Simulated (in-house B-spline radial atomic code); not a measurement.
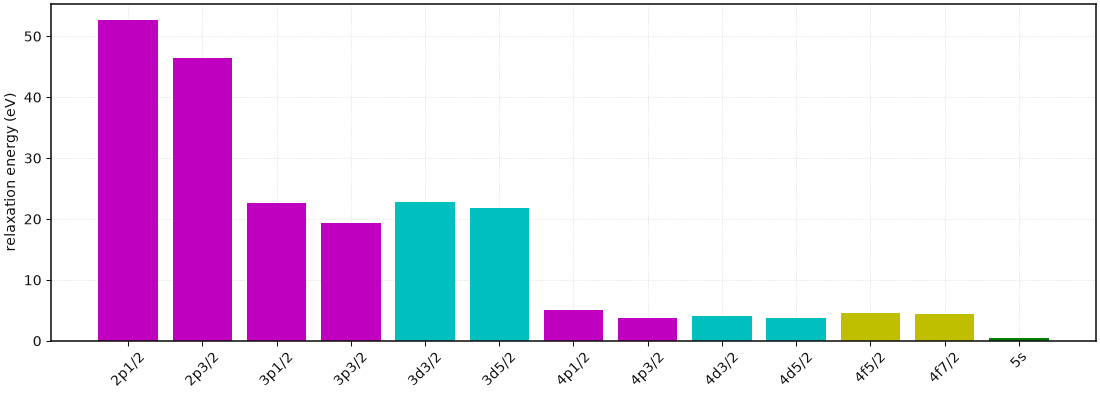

System: the plutonium ion Pu³³⁺, configuration [Kr] 4d10 4f14 5s1. Computed with an in-house B-spline radial code: Dirac-Hartree-Fock, average of configuration, Fermi nucleus, basis-set limit. One electron is taken from each of the shells shown in turn, and the ion is relaxed; bars are coloured by l. The plot shows the relaxation energy, Koopmans' value −ε less the difference of self-consistent energies.

Read the relaxation energies.

Among the shells shown the largest bar is that of 2p1/2. 2p1/2: −ε = 23.47 keV, relaxed 23.42 keV, relaxation 52.6 eV; 2p3/2: −ε = 19.20 keV, relaxed 19.16 keV, relaxation 46.4 eV; 3p1/2: −ε = 6614 eV, relaxed 6591 eV, relaxation 22.6 eV; 3p3/2: −ε = 5611 eV, relaxed 5592 eV, relaxation 19.3 eV; 3d3/2: −ε = 5017 eV, relaxed 4995 eV, relaxation 22.8 eV; 3d5/2: −ε = 4817 eV, relaxed 4796 eV, relaxation 21.7 eV; 4p1/2: −ε = 2369 eV, relaxed 2364 eV, relaxation 4.96 eV; 4p3/2: −ε = 2096 eV, relaxed 2092 eV, relaxation 3.75 eV.

Cost: 14 timed runs behind this needed 0.58 to 0.84 s of wall time each (median 0.65 s), on one thread (processor not recorded).
